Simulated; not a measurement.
# Layer-resolved density of states of C/Cu(100)

The density of states of C/Cu(100), projected onto the atoms of each layer (PBE, 6 × 6 k-points in the plane). Symbols along the top name the layers, the dashed line is the Fermi level. The brightest or darkest 1 % of values share one colour.

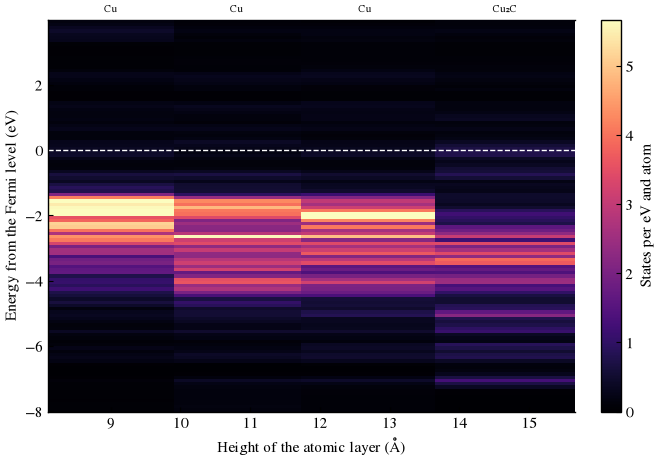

The filled Cu₂C states in this window gather around −3.2 eV: 45 % of them lie within 0.75 eV of it. Within 1 eV of the Fermi level the Cu₂C layer at 14.7 Å has the most states, 0.42 per eV and atom, and the Cu layer at 12.6 Å the fewest, 0.23. There is one C atom to 13.0 Å² of surface. C sits on the upper face alone, in hollows; whether it would rather sit elsewhere isn't told here. The lower face is bare.

Values given without a source come from calculations.

Run time: 5.9 min on 4 threads of Arm Neoverse V2, shared host (relaxation of atoms and DOS, PBE, Cu8C, 18 atoms, k-mesh 6×6×1, cutoff 420 eV).
